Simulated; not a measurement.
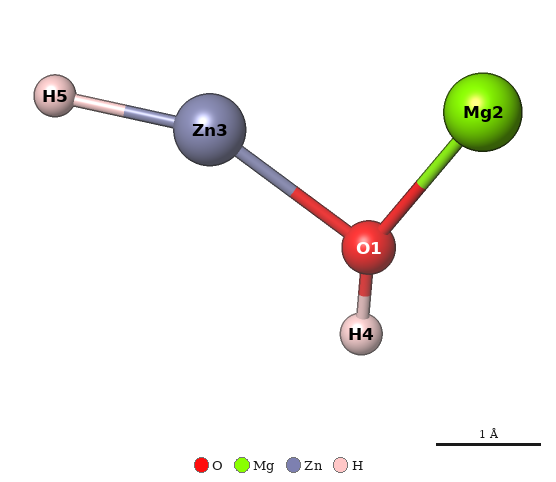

Orthographic view. Distant atoms are faded towards the background colour. The geometry was computed by an optimisation with PBE0-D4/def2-TZVP. No frequency run is at hand to confirm it as a minimum.

Give the geometry as a Z-matrix, atoms in numerical order, with these reference atoms: 2 to 1; 3 to 1, 2; 4 to 1, 3, 2; 5 to 3, 1, 4.

```
O  
Mg   1   1.978
Zn   1   1.932   2    89.6
H    1   0.964   3   121.0   2   180.0
H    3   1.547   1   152.0   4     0.0
```

The PBE0-D4/def2-TZVP relaxation behind this (5 atoms in its input) took 17 s on 2 threads of Intel Xeon 6975P-C. The host was shared with other jobs. The program was a development build.
